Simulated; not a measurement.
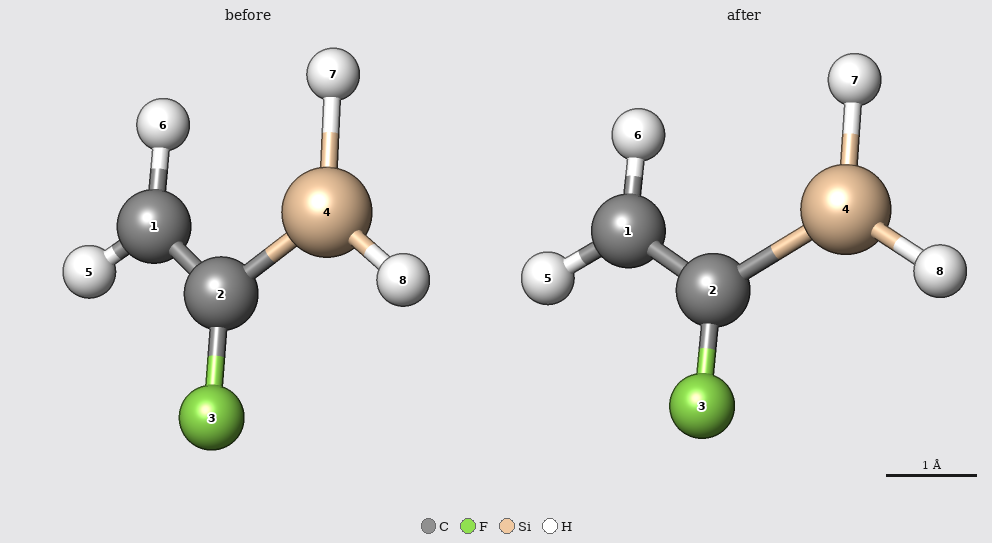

The structure of C₂H₄FSi (charge +1) before (left) and after (right) a relaxation, at one scale.

The picture is a ball-and-stick view, seen at a tilt.



All numbers below come from RKS PBE-D4/def2-SVP. Set-up: force threshold 0.03 eV/Å; at most 250 steps.

**Summarise the run.**

H8 moves most after the best rigid fit: 0.52 Å. By element the largest moves are H 0.52 Å, Si 0.29 Å, C 0.28 Å, F 0.16 Å. Some distances before and after: C1–Si4 2.207 → 2.774 Å, C2–Si4 1.546 → 1.832 Å, C1–H5 0.922 → 1.105 Å, Si4–H8 1.338 → 1.491 Å. Bond angles that change, for instance: C1–C2–Si4 104.3° → 119.6°, C2–Si4–H8 107.4° → 121.2°, C2–C1–H5 107.0° → 120.6°. Over 6 geometry steps the energy falls by 412.4 kJ/mol. The largest force component goes from 11 to 0.027 eV/Å. The run took 17 s on 2 threads of Intel Xeon Platinum 8259CL @ 2.50GHz, on a shared host.
